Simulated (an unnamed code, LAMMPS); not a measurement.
# A frame of liquid Si from 1770 K, run at 300 K (115 atoms) in motion, part 3 of 3

Aim: follow a frame of liquid Si from 1770 K, run at 300 K (115 atoms) for a short time with forces from DFT, then look at structure and electrons in the last frame.

unnamed code; Kohn-Sham DFT, PBE, PAW (set soft_2), plane waves.

The cell: 115 Si. The network of bonds at the start is that of the classical potential that made the cell. The cell was made at 1770 K but the dynamics is set to 300 K: the trajectory isn't one at 1770 K. The Brillouin zone is sampled at Γ only, in a cell whose shortest periodic width is 13 Å.

So far, density (g/cm³): step 5 (local order late in the run) 2.57.

## 6. Single point at the last frame

The last frame is solved once more, with the analyses that the dynamics left out.

File input.yaml:

```yaml
crystal:
  lattice:
    - [12.779, 0.0, 0.0]
    - [0.0, 12.779, 0.0]
    - [0.0, 0.0, 12.779]
  atoms:
    - { symbol: Si, position: [0.49022, 0.48787, 0.53763] }
    - { symbol: Si, position: [0.31188, 0.68392, 0.11144] }
    - { symbol: Si, position: [0.34205, 0.86763, 0.32637] }
    - { symbol: Si, position: [0.11963, 0.3647, 0.6109] }
    - { symbol: Si, position: [0.7706, 0.41013, 0.53275] }
    - { symbol: Si, position: [0.64233, 0.51956, 0.28041] }
    - { symbol: Si, position: [0.09173, 0.75035, 0.70152] }
    - { symbol: Si, position: [0.31855, 0.3869, 0.81273] }
    - { symbol: Si, position: [0.01558, 0.9946, 0.20117] }
    - { symbol: Si, position: [0.11225, 0.69842, 0.32695] }
    - { symbol: Si, position: [0.34765, 0.24115, 0.6974] }
    - { symbol: Si, position: [0.79186, 0.91623, 0.0394] }
    - { symbol: Si, position: [0.53461, 0.23123, 0.71904] }
    - { symbol: Si, position: [0.30575, 0.26743, 0.4269] }
    - { symbol: Si, position: [0.49404, 0.36809, 0.86405] }
    - { symbol: Si, position: [0.58046, 0.93758, 0.38422] }
    - { symbol: Si, position: [0.79485, 0.57335, 0.60327] }
    - { symbol: Si, position: [0.18577, 0.79731, 0.89983] }
    - { symbol: Si, position: [0.46345, 0.63728, 0.8295] }
    - { symbol: Si, position: [0.22717, 0.62322, 0.83425] }
    - { symbol: Si, position: [0.92135, 0.6183, 0.89963] }
    - { symbol: Si, position: [0.1774, 0.53943, 0.37415] }
    - { symbol: Si, position: [0.43577, 0.16086, 0.87102] }
    - { symbol: Si, position: [0.78963, 0.63243, 0.21246] }
    - { symbol: Si, position: [0.22079, 0.44935, 0.21511] }
    - { symbol: Si, position: [0.03044, 0.57904, 0.75316] }
    - { symbol: Si, position: [0.19263, 0.18465, 0.60848] }
    - { symbol: Si, position: [0.69725, 0.70545, 0.51937] }
    - { symbol: Si, position: [0.64931, 0.83396, 0.22877] }
    - { symbol: Si, position: [0.93275, 0.10742, 0.60054] }
    - { symbol: Si, position: [0.64362, 0.76358, 0.80753] }
    - { symbol: Si, position: [0.8592, 0.13846, 0.93974] }
    - { symbol: Si, position: [0.24638, 0.99637, 0.56103] }
    - { symbol: Si, position: [0.7328, 0.44214, 0.0075] }
    - { symbol: Si, position: [0.8362, 0.82606, 0.47618] }
    - { symbol: Si, position: [0.65021, 0.02199, 0.54548] }
    - { symbol: Si, position: [0.27695, 0.3877, 0.03225] }
    - { symbol: Si, position: [0.9013, 0.25465, 0.80859] }
    - { symbol: Si, position: [0.01137, 0.90288, 0.7683] }
    - { symbol: Si, position: [0.72733, 0.74267, 0.06574] }
    - { symbol: Si, position: [0.59652, 0.33987, 0.5744] }
    - { symbol: Si, position: [0.58165, 0.04533, 0.95642] }
    - { symbol: Si, position: [0.40835, 0.9623, 0.47615] }
    - { symbol: Si, position: [0.5853, 0.1042, 0.29681] }
    - { symbol: Si, position: [0.54805, 0.4973, 0.7253] }
    - { symbol: Si, position: [0.74936, 0.02752, 0.84574] }
    - { symbol: Si, position: [0.03736, 0.58918, 0.04169] }
    - { symbol: Si, position: [0.99818, 0.29696, 0.34378] }
    - { symbol: Si, position: [0.24092, 0.97661, 0.1233] }
    - { symbol: Si, position: [0.03535, 0.44688, 0.46693] }
    - { symbol: Si, position: [0.42434, 0.66136, 0.55766] }
    - { symbol: Si, position: [0.36949, 0.58224, 0.25182] }
    - { symbol: Si, position: [0.03418, 0.8929, 0.9613] }
    - { symbol: Si, position: [0.39199, 0.36776, 0.29825] }
    - { symbol: Si, position: [0.17731, 0.25794, 0.2792] }
    - { symbol: Si, position: [0.22285, 0.93922, 0.74991] }
    - { symbol: Si, position: [0.62416, 0.685, 0.34945] }
    - { symbol: Si, position: [0.8183, 0.14237, 0.12252] }
    - { symbol: Si, position: [0.65442, 0.28039, 0.94292] }
    - { symbol: Si, position: [0.1669, 0.85768, 0.47] }
    - { symbol: Si, position: [0.0797, 0.07471, 0.71425] }
    - { symbol: Si, position: [0.11919, 0.41698, 0.78649] }
    - { symbol: Si, position: [0.42762, 0.05645, 0.08823] }
    - { symbol: Si, position: [0.87771, 0.28333, 0.62895] }
    - { symbol: Si, position: [0.5681, 0.74582, 0.63971] }
    - { symbol: Si, position: [0.09758, 0.30613, 0.93006] }
    - { symbol: Si, position: [0.72826, 0.20339, 0.36346] }
    - { symbol: Si, position: [0.80673, 0.90429, 0.3085] }
    - { symbol: Si, position: [0.12609, 0.00283, 0.35916] }
    - { symbol: Si, position: [0.21169, 0.56226, 0.00951] }
    - { symbol: Si, position: [0.56157, 0.84013, 0.9627] }
    - { symbol: Si, position: [0.80915, 0.97075, 0.60472] }
    - { symbol: Si, position: [0.57425, 0.37668, 0.36597] }
    - { symbol: Si, position: [0.64253, 0.04099, 0.12768] }
    - { symbol: Si, position: [0.51306, 0.72519, 0.09584] }
    - { symbol: Si, position: [0.96696, 0.25895, 0.15182] }
    - { symbol: Si, position: [0.24964, 0.75596, 0.60797] }
    - { symbol: Si, position: [0.92398, 0.84257, 0.16412] }
    [... 31 atom lines left out ...]
    - { symbol: Si, position: [0.98524, 0.66907, 0.19611] }
    - { symbol: Si, position: [0.3431, 0.54624, 0.71097] }
    - { symbol: Si, position: [0.48014, 0.8961, 0.18628] }
    - { symbol: Si, position: [0.24677, 0.19344, 0.96877] }
    - { symbol: Si, position: [0.35542, 0.80074, 0.76676] }
    - { symbol: Si, position: [0.71345, 0.31082, 0.76087] }
kpoints:
  mp_grid: { grid: [1, 1, 1] }
hamiltonian:
  xc: pbe
scf:
  occupations: { method: fermi_dirac, width: 0.025 }
output:
  forces: true
  stress: true
  populations: intrinsic
  dos:
    method: { smearing: { sigma: 0.15 } }
    de: 0.1
    projected: { site_lists: { Si: [Si] } }
  eigenvalues: true
  write_density: true
  write_potential: true
  volumetric_format: npy
```

Run with:

```bash
$ dft run input.yaml --threads 4 --pin off --max-ram 8192MiB --backend cpu --events-out ev --progress --plain --runs-dir out
```

Numbers of over 12 decimals in the logs are rounded to 6 here.

Log:

```text
[...]
Crystal: 115 atoms, lattice volume = 2086.847 Å³
Basis set: ecut = 420 eV, 40651 PW (Γ), exchange–correlation on 180×180×180 points (8 copies of the dense FFT grid, shifted against one another)
Bands: 345, of which v1, the nominal top of the filled ones, is band 230 counted from 1 (229 counted from 0)
Symmetry: 1 space group operations
[...]
k-points: 1
[...]
SCF iter   1: F=—  HF=-73072.260811 eV  |F-HF|=—  |Δ(HF+E_count)|=         —  Δρ=4.26e-3  dr2=8.79e-1  ethr=1.77e-3  ⟨swp⟩=6.0  Hψ=1610  notcnv=0  defer=46
[...]
SCF iter   9: F=-73072.106704 eV  HF=-73072.106704 eV  |F-HF|=1.06e-9  |Δ(HF+E_count)|=   1.27e-7  Δρ=4.73e-7  dr2=1.74e-8  ethr=2.17e-11  ⟨swp⟩=20.0  Hψ=2923  notcnv=0
SCF 1 converged in 9 iterations: F = -73072.106704 eV  dr2 = 1.74e-8
[...]
SCF converged after 9 iterations
Free energy (F): -73072.106704 eV
[...]
Internal energy: -73072.070575 eV  (E = F + TS)
E sigma→0 (E₀):  -73072.088639 eV
Entropy (-TS):   -0.036129 eV (-0.314 meV/atom)
Fermi energy:    7.539313 eV
[...]
--- Forces (eV/Å), atoms counted from 1 ---
  atom   1  Si    -0.23530693    -0.32334780    -0.25467828
  atom   2  Si    -0.05319528     0.54426197    -0.61901517
  atom   3  Si     0.72976814    -0.50768670     0.00770613
  atom   4  Si     0.18732095    -0.62809137    -0.29798862
  atom   5  Si     0.04554072    -0.46209573    -0.65757559
  atom   6  Si     0.32812787    -0.12232975    -0.74998946
  atom   7  Si     0.06362572     0.10042104    -0.21775415
  atom   8  Si    -0.72583323    -0.14905499     0.26261508
  atom   9  Si     0.81927300     0.42292206     0.37383196
  atom  10  Si    -0.98760421     0.72384455     0.04275937
  atom  11  Si    -0.39938316     0.22066613    -0.29009989
  atom  12  Si     0.33341668     0.05924609     0.20470210
  atom  13  Si    -0.27061269     0.45734440    -0.30559147
  atom  14  Si    -0.01585263    -0.39449153     0.37797460
[...]
atom 114  Si     0.19656073    -0.75048507     0.34686475
  atom 115  Si    -0.18582906     0.31341478    -0.09693251
  max |Σ_I F_I| component: 8.95e-6 eV/Å
--- Stress (GPa, compression-positive) ---
       -0.799049       0.492081       0.021084
        0.492081      -1.116784       0.192878
        0.021084       0.192878      -1.399853
  P = ⅓ Tr σ = -1.1052 GPa (-11.052 kbar)
--- Band table (eV) ---
[...]
--- intrinsic populations: 115 sites ---
  site symbol       q [e]
     0     Si      4.0379
     1     Si      3.9948
     2     Si      4.0172
[...]
114     Si      3.9487
  spilling = 0.000000 (of n_electrons = 460.000000)
```

Elapsed: 35 s, on 4 threads of Arm Neoverse V1, shared host; peak memory 2.3 GiB; 2.2 min of CPU time.

Read from the output:

| Item | Value |
| --- | --- |
| free energy | -73072.1067 eV |
| free energy per atom | -635.4096 eV/atom |
| SCF cycles | 9 |
| pressure | -1.105 GPa |
| r.m.s. force component | 0.4502 eV/Å |
| longest force | 1.779 eV/Å |
| Fermi energy | 7.539 eV |
| levels partly filled by over 2 per cent | 2 |

Neighbours are counted within 2.98 Å (Si-Si), the cutoffs taken from the dynamics.

Length of the force by element and coordination:

| element | coordination | atoms | mean length of the force (eV/Å) | spread | least | most |
| --- | --- | --- | --- | --- | --- | --- |
| Si | all | 115 | 0.713 | 0.315 | 0.0998 | 1.78 |
| Si | 4 | 25 | 0.839 | 0.339 | 0.316 | 1.78 |
| Si | 5 | 48 | 0.704 | 0.310 | 0.0998 | 1.54 |
| Si | 6 | 26 | 0.607 | 0.312 | 0.194 | 1.47 |
| Si | 7 | 14 | 0.721 | 0.219 | 0.442 | 1.14 |
| Si | 8 | 2 | 0.698 | 0.152 | 0.547 | 0.850 |

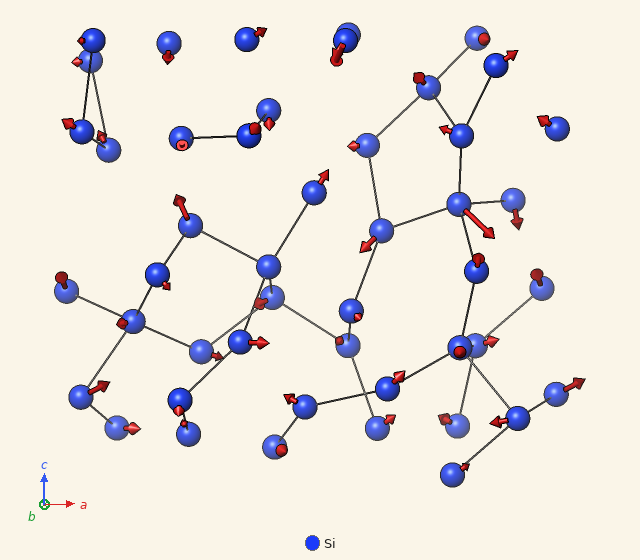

Forces as arrows; the longest in the cell is 1.78 eV/Å. Drawn is a slice 4 Å thick, seen along the normal of the ac plane. Bonds to atoms that aren't drawn are left out.

Intrinsic-atomic-orbital charges by element and coordination:

| element | coordination | atoms | mean charge (e) | spread | least | most |
| --- | --- | --- | --- | --- | --- | --- |
| Si | all | 115 | 0 | 0.0326 | -0.0936 | 0.0871 |
| Si | 4 | 25 | -7.0e-4 | 0.0291 | -0.0936 | 0.0455 |
| Si | 5 | 48 | -0.0082 | 0.0326 | -0.0776 | 0.0671 |
| Si | 6 | 26 | 0.0147 | 0.0346 | -0.06 | 0.0871 |
| Si | 7 | 14 | 0.0012 | 0.0264 | -0.0475 | 0.0477 |
| Si | 8 | 2 | 0.0056 | 0.0111 | -0.0056 | 0.0167 |

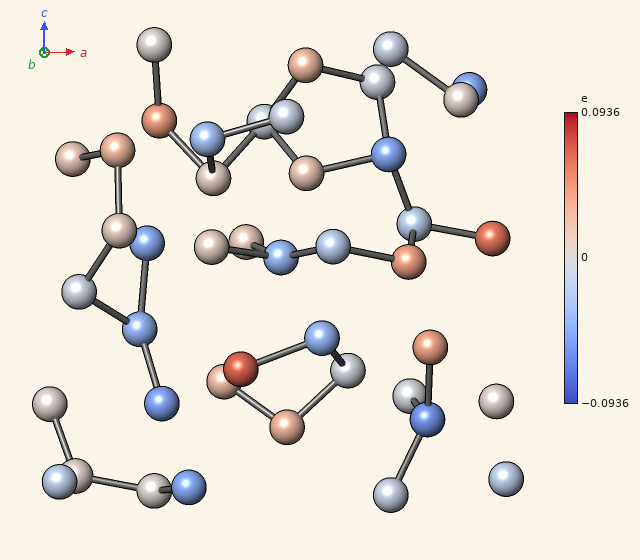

Atoms coloured by intrinsic-atomic-orbital charge. Drawn is a slice 4 Å thick, seen along the normal of the ac plane. Bonds to atoms that aren't drawn are left out.

Density of states as counts of states in windows of 1 eV (from the Fermi level), total and the larger projections:

| from (eV) | to (eV) | total | Si p | Si s |
| --- | --- | --- | --- | --- |
| -14 | -13 | 1.0 | 0.1 | 0.9 |
| -13 | -12 | 10.6 | 2.9 | 7.6 |
| -12 | -11 | 21.9 | 7.8 | 14.0 |
| -11 | -10 | 20.6 | 8.0 | 12.5 |
| -10 | -9 | 30.5 | 12.0 | 18.4 |
| -9 | -8 | 38.9 | 16.9 | 21.8 |
| -8 | -7 | 26.4 | 13.1 | 13.1 |
| -7 | -6 | 27.2 | 14.3 | 12.7 |
| -6 | -5 | 36.1 | 21.8 | 13.9 |
| -5 | -4 | 48.0 | 37.7 | 9.8 |
| -4 | -3 | 51.2 | 43.4 | 7.2 |
| -3 | -2 | 51.5 | 44.1 | 6.4 |
| -2 | -1 | 56.2 | 46.4 | 8.2 |
| -1 | 0 | 39.8 | 31.3 | 6.5 |
| 0 | 1 | 39.8 | 28.9 | 7.6 |
| 1 | 2 | 53.6 | 37.6 | 9.8 |
| 2 | 3 | 66.0 | 44.1 | 11.2 |

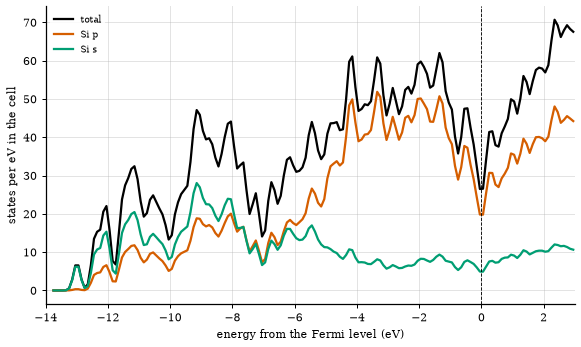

Total and projected density of states, with the broadening of the input.

The levels nearest the highest filled one (over half full), pooled over k-points and spins:

| level less the highest filled one (eV) | occupation |
| --- | --- |
| -0.264 | 2 |
| -0.225 | 2 |
| -0.181 | 2 |
| -0.135 | 2.00 |
| -0.06 | 1.98 |
| 0 | 1.81 |
| 0.112 | 0.2 |
| 0.199 | 0.007 |
| 0.254 | 0.001 |
| 0.287 | 0 |
| 0.326 | 0 |
| 0.375 | 0 |

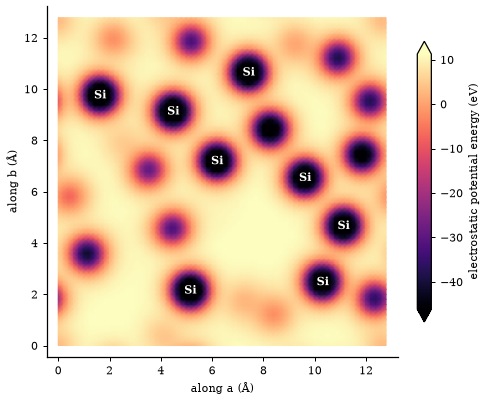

Electrostatic potential energy in the ab plane at fractional z = 0.561, with atoms of Si within 0.2 Å of it. With pseudopotentials it is smooth inside the atoms' cores, unlike the true potential. The map starts off the cell's origin, so that atoms lie inside it.

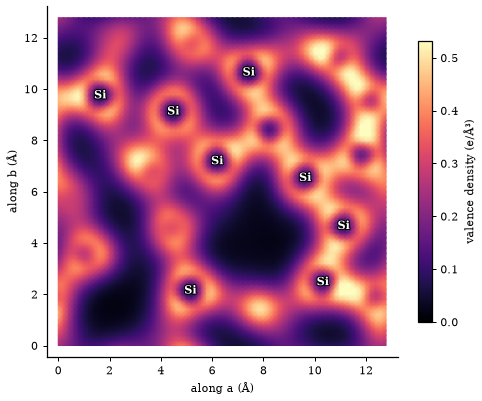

Valence density in the ab plane at fractional z = 0.561, with atoms of Si within 0.2 Å of it. It is the smooth field of the valence electrons, not physical close to the nuclei. The map starts off the cell's origin, so that atoms lie inside it.

Intrinsic-atomic-orbital charges run from -0.09 to +0.09 e. Within 0.4 eV of the Fermi level the largest share is Si p (80 % of the projected weight).

The surroundings of Si74, which has 8 bonded neighbours where the commonest count for Si is 5, nearest first, numbered as they follow in the input and with coordinates relative to it.

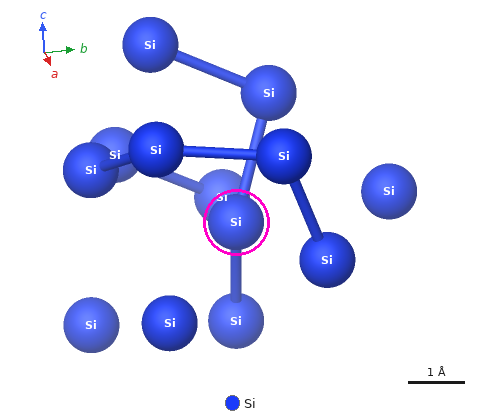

The atoms of the table, within 3.6 Å (arrows a, b, c point along x, y, z); some may hide others; the central atom is ringed.

| atom | x | y | z | distance (Å) | bonds | intrinsic-atomic-orbital charge (e) | Fx | Fy | Fz (eV/Å) |
| --- | --- | --- | --- | --- | --- | --- | --- | --- | --- |
| Si74 | 0.00 | 0.00 | 0.00 | 0.00 | 8 | -0.01 | 0.39 | -0.22 | 0.31 |
| Si42 | -0.78 | 0.06 | -2.19 | 2.32 | 5 | -0.03 | -0.42 | -0.14 | -0.62 |
| Si44 | -0.73 | 0.81 | 2.16 | 2.42 | 5 | 0.01 | -0.23 | 0.34 | 0.11 |
| Si58 | 2.25 | 1.30 | -0.07 | 2.59 | 5 | 0.03 | -0.44 | 0.52 | 0.22 |
| Si12 | 1.91 | -1.59 | -1.13 | 2.73 | 5 | -0.03 | 0.33 | 0.06 | 0.20 |
| Si63 | -2.75 | 0.20 | -0.50 | 2.80 | 6 | -0.02 | 0.22 | -0.72 | -0.07 |
| Si100 | 0.22 | 2.80 | 0.40 | 2.84 | 6 | 0.02 | 0.23 | 0.21 | -0.07 |
| Si112 | -2.08 | -1.85 | 0.75 | 2.88 | 6 | 0.01 | -0.48 | 0.31 | 0.27 |
| Si29 | 0.09 | -2.65 | 1.29 | 2.95 | 7 | 0.01 | 0.41 | -0.37 | 0.48 |
| Si96 | 2.67 | 0.50 | 2.16 | 3.47 | 5 | -0.03 | 0.55 | -0.33 | 0.19 |
| Si71 | -1.03 | -2.57 | -2.11 | 3.48 | 5 | -0.02 | -0.26 | 1.25 | -0.87 |
| Si68 | 2.10 | -1.75 | 2.31 | 3.58 | 4 | -0.01 | -0.05 | -0.66 | -0.11 |
| Si16 | -0.79 | -1.32 | 3.28 | 3.62 | 5 | 0.00 | 0.16 | -0.33 | -0.14 |

The column of bonds counts only the pairs Si-Si within 2.98 Å; other neighbours, such as metal atoms beside each other in a compound, aren't counted, and periodic images can show an atom twice.

## 7. Results

* mean temperature, second half: 437.3 K
* temperature swing, second half: 44.22 K
* free energy per atom: -635.4096 eV/atom
* pressure: -1.105 GPa
* r.m.s. force component: 0.4502 eV/Å
* wall time of the 3 DFT runs: 28 min

**Reading.** Over the second half of 252 fs the temperature averages 437 K, falling from about 484 to 407 K (means over the first and last quarter of that half). The mean temperature of 437 K lies well off the 300 K of the input, so the thermostat hasn't yet brought the run to equilibrium. The count of bonds goes from 325 in the first frame to 305 in the last, by one set of cutoffs: 66 pairs passed out of them and 46 came within. The run spans 0.25 ps, too short for its means to be equilibrium values. Counting bonds as in the table, 42 % of Si atoms have 5 bonded neighbours. 2 levels are partly filled, by over 2 % (at Γ alone): no clear gap opens at this level.

**Limits.** The starting topology of bonds comes from the classical model; in DFT 66 of its 325 bonded pairs passed out of the cutoffs and 46 came within them. The pressure of a single frame lacks the kinetic term, about 0.33 GPa here.

[Logs are printed without paths, hosts, clocks, repeated set-up lines and the standing remarks that a program may print on its own settings, such as how far it seeks lower states.]

[Hosts, paths, dates, database ids (printed as entryN), source tags and the programs' standing remarks are cut or masked in the printed files.]
